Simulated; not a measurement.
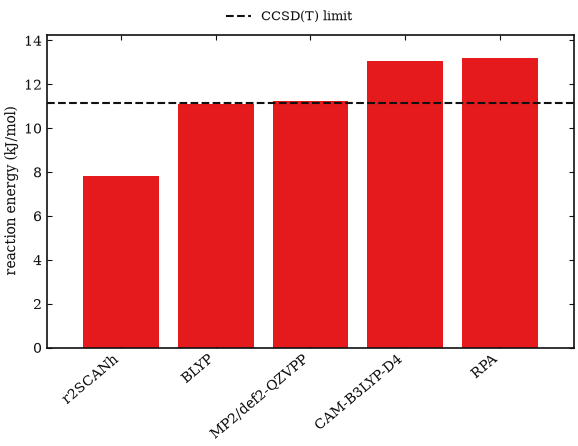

Electronic reaction energy of GeSiH₄O ([SiH3][O][GeH]) [singlet] + NH₃ (N) → GeNH₃ ([NH2][GeH]) [singlet] + SiH₄O (O[SiH3]) (SMILES in brackets) at several levels (functionals in def2-TZVPP unless a basis is named), isolated molecules at PBE0-D4 triple-zeta geometries, minima by their frequencies, no zero-point or thermal terms. The line is frozen-core CCSD(T) at the basis limit (MP2 extrapolated from triple and quadruple zeta, plus CCSD(T) less MP2 in a smaller set). RPA holds a correlation term that converges slowly with the basis, so part of the distance to the limit is basis error. No dispersion term is added to r2SCANh and BLYP. The distance of MP2/def2-QZVPP to the limit includes basis error.

**What do zero-point energy and temperature add?**

Zero-point change 2.2 kJ/mol; at 298.15 K and 1 bar the CCSD(T) limit plus thermal terms gives an enthalpy of reaction of 10.5 and a free energy of 9.0 kJ/mol (harmonic PBE0-D4 modes, ideal gas).

**What range do the values span, the line included?**

From 7.8 kJ/mol (r2SCANh) to 13.2 kJ/mol (RPA).

Known limits of this run: no scalar relativity up to krypton; outer-core shells are correlated without core-valence functions, which makes the correlated values less sure.
